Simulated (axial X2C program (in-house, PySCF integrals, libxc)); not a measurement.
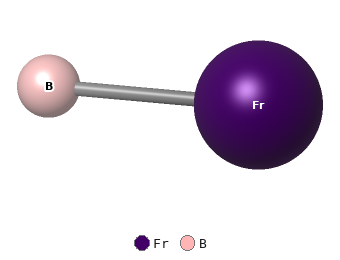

*The molecule at the reference distance of 3.139 Å.*

**Relativistic diatomic calculation for FrB**

System: FrB, single determinant with M_S = 1 and |Λ| = 1.
Method: PBE0, spin-free X2C-1e, Fr dyall-cv3z, B dyall-v3z (cores contracted) (axial X2C program (in-house, PySCF integrals, libxc)).

### Summary

| quantity | value |
| --- | --- |
| outcome | converged |
| bond length rₑ | 3.135 Å |
| ωₑ | 229.9 cm⁻¹ |
| energy at the minimum | −24289.97321 hartree |
| depth below the fragments | 0.91 eV |
| largest ⟨S²⟩ along the curve | 2.00 |
| hardware | 1 thread of Arm Neoverse V1, 24 GiB of memory available, shared host |
| wall time | 5.7 s |
| peak memory | 0.83 GiB |

### Remarks

Limits: 6 of the 10 points asked for were kept.

### Input file
```
{"zs": [87, 5], "q": 0, "bas": ["dyall-cv3z", "dyall-v3z"], "levels": ["PBE0", "HF", "M06"], "cc": true, "r0": 3.08, "thr": -2.0, "nmax": 90, "npts": 10, "nst": 2, "ntry": 6}
```

The line is the task of a batch: nuclear charges, charge, bases, the levels to run, a first guess of the distance and further settings. This report covers PBE0 without spin-orbit coupling. The log is that of the reference distance 3.139 Å.

The run was one of a batch that the task file lists, launched with:
```bash
python <driver script> task.json out
```

### Output
```
spin-free X2C-1e  PBE0
basis functions 223  fitting functions 1191  grid points 5087
iter        total energy     max residual
   1     -24289.846577726     7.49e+00
   2     -24289.972954897     5.57e-02
   3     -24289.973165809     4.55e-02
   4     -24289.973206436     2.23e-03
   5     -24289.973208613     2.75e-03
   6     -24289.973209345     1.21e-04
   7     -24289.973209543     7.17e-04
   8     -24289.973209583     9.35e-05
   9     -24289.973209586     1.33e-05
converged
one-electron -33234.30321524  Coulomb 9313.59265732  exact exchange -108.99520363  xc functional -333.60038424  nuclear repulsion 73.33293621
```

### The points of the curve

```
R (Å)    E (hartree)  dipole (D; origin at the first atom, positive when the second is positive)  highest filled (eV)  lowest empty (eV)
2.951  −24289.971683                                                                       −7.37                −3.25              −1.28
3.045  −24289.972880                                                                       −7.67                −3.24              −1.22
3.139  −24289.973210                                                                       −7.93                −3.19              −1.26
3.249  −24289.972773                                                                       −8.19                −3.15              −1.30
3.359  −24289.971703                                                                       −8.40                −3.12              −1.34
3.500  −24289.969718                                                                       −8.59                −3.11              −1.40
```

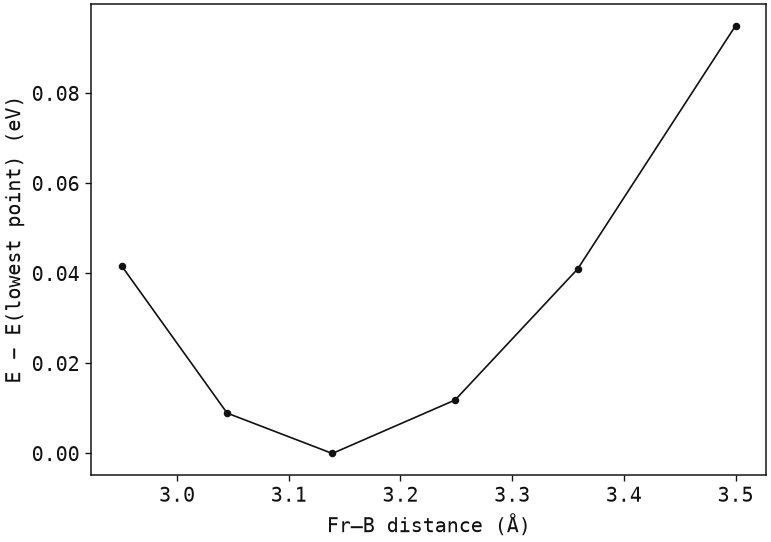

*Energy at 6 bond lengths, for one set of occupations held fixed; the line joins the points.*

A polynomial of degree 4 through 6 points gives rₑ = 3.135 Å, ωₑ = 229.9 cm⁻¹, ωₑxₑ = 1.7 cm⁻¹ and Bₑ = 0.1635 cm⁻¹. The minimum lies 0.91 eV below Fr + B, each computed as one determinant at the same level.

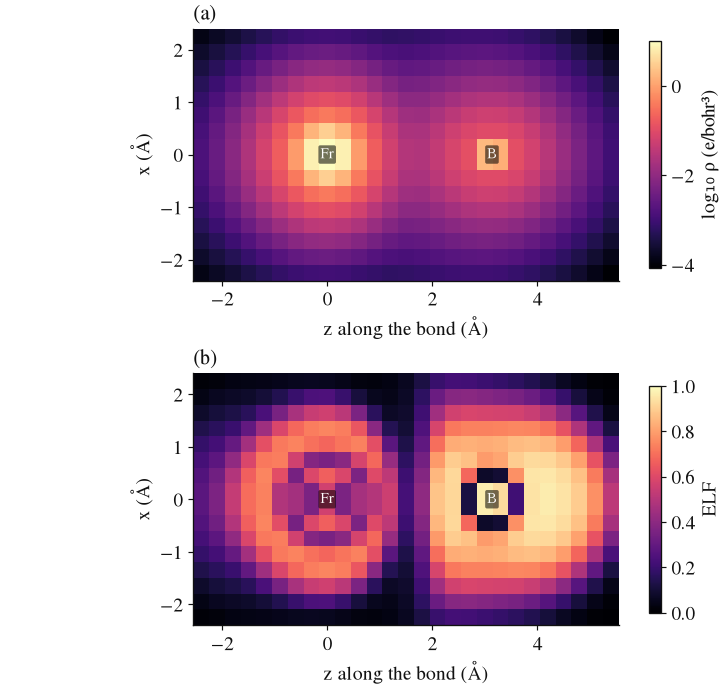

*(a) electron density on a logarithmic scale; (b) electron localisation function, in a plane that holds the axis, at 3.14 Å, on points 0.3 Å apart (one half computed, the other mirrored); the structure near the nuclei is finer than these points.*

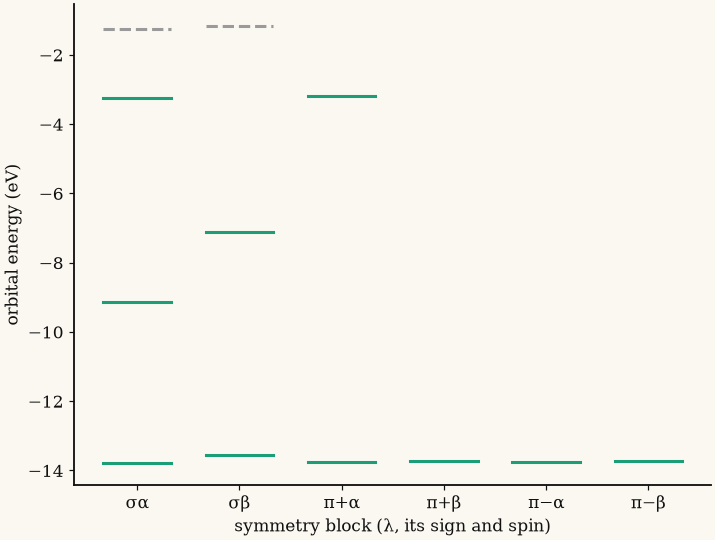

*Orbital energies near the frontier at 3.14 Å, filled (solid) and empty (dashed); a label such as π−α means λ = −1 and α spin.*

The highest filled orbital (π+α; 86 % B p, 10 % Fr d) lies at −3.19 eV, the lowest empty one (σα; 66 % Fr s, 14 % Fr p) at −1.26 eV.
